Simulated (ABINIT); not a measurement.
**Run report: ZnH, phonon calculation (part 1 of 2)**

System: ZnH (Pm-3m, 2 atoms in the cell).
Method: Kohn-Sham DFT of a periodic cell, LDA, PseudoDojo NC SR LDA v0.4 stringent, no spin polarisation (ABINIT 10.8.3).

The structure was built on a prototype by a generator; it need not be a known phase. The geometry was changed: volume scaled by 1.08.

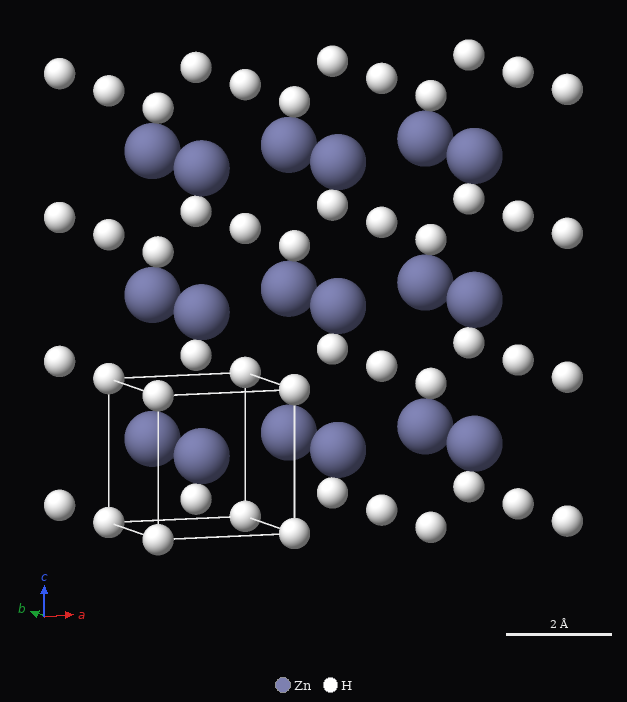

The structure (ball-and-stick view of the cell of the calculation, repeated 3 × 2 × 3, seen slightly off an axis). An atom can appear more than once, as a periodic image.

## The input
```
# Datasets
ndtset 2

# Pseudopotentials
pp_dirpath "./"
pseudos "Zn.upf, H.upf"

# Structure
acell 3*1.0 Angstrom
rprim
     2.7745419920     0.0000000000     0.0000000000
     0.0000000000     2.7745419920     0.0000000000
     0.0000000000     0.0000000000     2.7745419920
ntypat 2
znucl 30 1
natom 2
typat 1 2
chkprim 0
chksymtnons 0
tolsym 1.0e-6
xred
            1/2            1/2            1/2
            0.0            0.0            0.0

# Plane-wave basis
ecut 37.0

# k points
ngkpt 8 8 8
nshiftk 1
shiftk 0.5 0.5 0.5

# Exchange and correlation
ixc 7

# Bands and occupations
nband 19
occopt 3
tsmear 0.00183747

# SCF cycle
nstep 80

# Output
prteig 0
prtebands 0
prtwf 0
prtden 0
prtpot 0

# Dataset 1: ground state
kptopt1 1
tolvrs1 1.0e-15
prtwf1 1
tolwfr1 1.0e-14
nbdbuf1 4
nline1 6

# Dataset 2: response at q = 0 to atomic displacements
rfphon2 1
rfatpol2 1 2
rfdir2 1 1 1
getwfk2 1
kptopt2 2
nqpt2 1
qpt2 0.0 0.0 0.0
tolvrs2 1.0e-8
```

## File mrgddb.in
```
merged_DDB
ZnH
2
runo_DS1_DDB
runo_DS2_DDB
```

## File anaddb.abi
```
ddb_filepath "merged_DDB"
output_file "anaddb.abo"
outdata_prefix "ana"
asr 2
chneut 0
dipdip 0
dieflag 0
enunit 0
eivec 1
nph1l 1
qph1l 0.0 0.0 0.0 1.0
```

Run on 1 thread of Arm Neoverse V1, 24 GiB of memory available, shared host.

Command:
```bash
abinit run.abi > log 2>&1
mrgddb < mrgddb.in > mrgddb.log 2>&1
anaddb anaddb.abi > anaddb.log 2>&1
```

## Output
```
.Version 10.8.3 of ABINIT
 DATASET    1 : space group Pm -3 m (#221); Bravais cP (primitive cubic)
================================================================================
 Values of the parameters that define the memory need for DATASET  1.
     intxc =       0    ionmov =       0      iscf =       7    lmnmax =       6
     lnmax =       6     mgfft =      30  mpssoang =       3    mqgrid =    3001
     natom =       2  nloc_mem =       1    nspden =       1   nspinor =       1
    nsppol =       1      nsym =      48    n1xccc =    2501    ntypat =       2
    occopt =       3   xclevel =       1
       mpw =        1558          nfft =       27000          nkpt =          20
================================================================================
================================================================================

 DATASET    2 : space group Pm -3 m (#221); Bravais cP (primitive cubic)
================================================================================
 Values of the parameters that define the memory need for DATASET  2 (RF).
     intxc =       0      iscf =       7    lmnmax =       6     lnmax =       6
     mgfft =      30  mpssoang =       3    mqgrid =    3001     natom =       2
  nloc_mem =       1    nspden =       1   nspinor =       1    nsppol =       1
      nsym =      48    n1xccc =    2501    ntypat =       2    occopt =       3
   xclevel =       1
      nfft =       27000          nkpt =         256
================================================================================
================================================================================

--------------------------------------------------------------------------------
------------- Echo of variables that govern the present computation ------------
--------------------------------------------------------------------------------
 -outvars: echo values of preprocessed input variables --------
            acell      1.8897261259E+00  1.8897261259E+00  1.8897261259E+00 Bohr
              amu      6.53900000E+01  1.00794000E+00
          chkprim           0
      chksymtnons           0
             ecut      3.70000000E+01 Hartree
           getwfk1          0
           getwfk2          1
              ixc           7
           jdtset        1    2
                       outvar_i_n : Printing only first  50 k-points.
           kptopt1          1
           kptopt2          2
         kptrlatt        8    0    0      0    8    0      0    0    8
          kptrlen      4.19449959E+01
            natom           2
            nband1         19
            nband2         19
           nbdbuf1          4
           nbdbuf2          2
           ndtset           2
            ngfft          30      30      30
             nkpt1         20
             nkpt2        256
            nline1          6
            nline2          4
             nqpt1          0
             nqpt2          1
            nstep          80
             nsym          48
           ntypat           2
                       prtocc : prtvol=0, do not print more k-points.
           occopt           3
        optdriver1          0
        optdriver2          1
           prtden           0
        prtebands           0
           prteig           0
            prtwf1          1
            prtwf2          0
           rfphon1          0
           rfphon2          1
            rprim      2.7745419920E+00  0.0000000000E+00  0.0000000000E+00
                       0.0000000000E+00  2.7745419920E+00  0.0000000000E+00
                       0.0000000000E+00  0.0000000000E+00  2.7745419920E+00
           shiftk      5.00000000E-01  5.00000000E-01  5.00000000E-01
          spgroup         221
           tolsym      1.00000000E-06
           tolvrs1     1.00000000E-15
           tolvrs2     1.00000000E-08
           tolwfr1     1.00000000E-14
           tolwfr2     0.00000000E+00
           tsmear      1.83747000E-03 Hartree
            typat      1  2
                       outvars : Printing only first  50 k-points.
           xangst      1.3872709960E+00  1.3872709960E+00  1.3872709960E+00
                       0.0000000000E+00  0.0000000000E+00  0.0000000000E+00
            xcart      2.6215622449E+00  2.6215622449E+00  2.6215622449E+00
                       0.0000000000E+00  0.0000000000E+00  0.0000000000E+00
             xred      5.0000000000E-01  5.0000000000E-01  5.0000000000E-01
                       0.0000000000E+00  0.0000000000E+00  0.0000000000E+00
            znucl       30.00000    1.00000

================================================================================

 chkinp: Checking input parameters for consistency, jdtset=   1.

 chkinp: Checking input parameters for consistency, jdtset=   2.

================================================================================
== DATASET  1 ==================================================================

--- !DatasetInfo
iteration_state: {dtset: 1, }
dimensions: {natom: 2, nkpt: 20, mband: 19, nsppol: 1, nspinor: 1, nspden: 1, mpw: 1558, }
cutoff_energies: {ecut:  37.0, pawecutdg:  -1.0, }
electrons: {nelect:   2.10000000E+01, charge:   0.00000000E+00, occopt:   3.00000000E+00, tsmear:   1.83747000E-03, }
meta: {optdriver: 0, ionmov: 0, optcell: 0, iscf: 7, paral_kgb: 0, }
...

 Exchange-correlation functional for the present dataset will be:
  LDA: Perdew-Wang 92 LSD fit to Ceperley-Alder data - ixc=7
  J.P.Perdew and Y.Wang, PRB 45, 13244 (1992)

 Real(R)+Recip(G) space primitive vectors, cartesian coordinates (Bohr,Bohr^-1):
 R(1)=  5.2431245  0.0000000  0.0000000  G(1)=  0.1907260  0.0000000  0.0000000
 R(2)=  0.0000000  5.2431245  0.0000000  G(2)=  0.0000000  0.1907260  0.0000000
 R(3)=  0.0000000  0.0000000  5.2431245  G(3)=  0.0000000  0.0000000  0.1907260
 Unit cell volume ucvol=  1.4413535E+02 bohr^3
 Angles (23,13,12)=  9.00000000E+01  9.00000000E+01  9.00000000E+01 degrees

 getcut: wavevector=  0.0000  0.0000  0.0000  ngfft=  30  30  30
         ecut(hartree)=     37.000   => boxcut(ratio)=   2.08961

--- Pseudopotential description ------------------------------------------------
- pspini: atom type   1  psp file is ./Zn.upf
  30.00000  20.00000  180309                  znucl, zion, pspdat
12 -1012 2 -1 1296                            pspcod,pspxc,lmax,lloc,mmax
     nproj     2     2     2

- pspini: atom type   2  psp file is ./H.upf
   1.00000   1.00000  180309                  znucl, zion, pspdat
12 -1012 1 -1 1180                            pspcod,pspxc,lmax,lloc,mmax
     nproj     2     1     0

   5.68779043E+02                                ecore*ucvol(ha*bohr**3)
--------------------------------------------------------------------------------

================================================================================

--- !BeginCycle
iteration_state: {dtset: 1, }
solver: {iscf: 7, nstep: 80, nline: 6, wfoptalg: 0, }
tolerances: {tolwfr: 1.00E-14, tolvrs: 1.00E-15, }
...

     iter   Etot(hartree)      deltaE(h)  residm     vres2
 ETOT  1  -209.37745742445    -2.094E+02 1.043E-01 6.292E+01
 ETOT  2  -209.43431171771    -5.685E-02 2.682E-06 2.960E+01
 ETOT  3  -209.44510881398    -1.080E-02 6.425E-04 3.472E-01
 ETOT  4  -209.44530874145    -1.999E-04 7.428E-06 4.834E-03
 ETOT  5  -209.44531098769    -2.246E-06 1.253E-07 1.507E-04
 ETOT  6  -209.44531103456    -4.687E-08 1.997E-09 5.249E-06
 ETOT  7  -209.44531103645    -1.887E-09 9.670E-11 2.582E-10
 ETOT  8  -209.44531103645    -6.025E-12 9.988E-15 1.362E-10
 ETOT  9  -209.44531103646    -8.697E-12 9.978E-15 9.452E-12
 ETOT 10  -209.44531103646    -3.979E-13 9.897E-15 6.403E-13
 ETOT 11  -209.44531103646     8.157E-12 9.955E-15 5.813E-15
 ETOT 12  -209.44531103646    -4.462E-12 9.891E-15 1.085E-16

 At SCF step   12  max residual=  9.89E-15 < tolwfr=  1.00E-14 AND vres2   =  1.08E-16 < tolvrs=  1.00E-15 =>converged.

 Cartesian components of stress tensor (hartree/bohr^3)
  sigma(1 1)=  4.00768162E-04  sigma(3 2)=  0.00000000E+00
  sigma(2 2)=  4.00768162E-04  sigma(3 1)=  0.00000000E+00
  sigma(3 3)=  4.00768162E-04  sigma(2 1)=  0.00000000E+00

--- !ResultsGS
iteration_state: {dtset: 1, }
comment   : Summary of ground state results
lattice_vectors:
- [  5.2431245,   0.0000000,   0.0000000, ]
- [  0.0000000,   5.2431245,   0.0000000, ]
- [  0.0000000,   0.0000000,   5.2431245, ]
lattice_lengths: [   5.24312,    5.24312,    5.24312, ]
lattice_angles: [ 90.000,  90.000,  90.000, ] # degrees, (23, 13, 12)
lattice_volume:   1.4413535E+02
convergence: {deltae: -4.462E-12, res2:  1.085E-16, residm:  9.891E-15, diffor: null, }
etotal    :  -2.09445311E+02
entropy   :   0.00000000E+00
fermie    :   1.88887049E-01
cartesian_stress_tensor: # hartree/bohr^3
- [  4.00768162E-04,   0.00000000E+00,   0.00000000E+00, ]
- [  0.00000000E+00,   4.00768162E-04,   0.00000000E+00, ]
- [  0.00000000E+00,   0.00000000E+00,   4.00768162E-04, ]
pressure_GPa:  -1.1791E+01
xred      :
- [  5.0000E-01,   5.0000E-01,   5.0000E-01, Zn]
- [  0.0000E+00,   0.0000E+00,   0.0000E+00,  H]
cartesian_forces: # hartree/bohr
- [ -0.00000000E+00,  -0.00000000E+00,  -0.00000000E+00, ]
- [ -0.00000000E+00,  -0.00000000E+00,  -0.00000000E+00, ]
force_length_stats: {min:   0.00000000E+00, max:   0.00000000E+00, mean:   0.00000000E+00, }
...

 Integrated electronic density in atomic spheres:
```

Cost: the LDA phonon run behind this took 61 s of wall time on one thread of Arm Neoverse V1. The machine was shared with other jobs, which can slow a run.
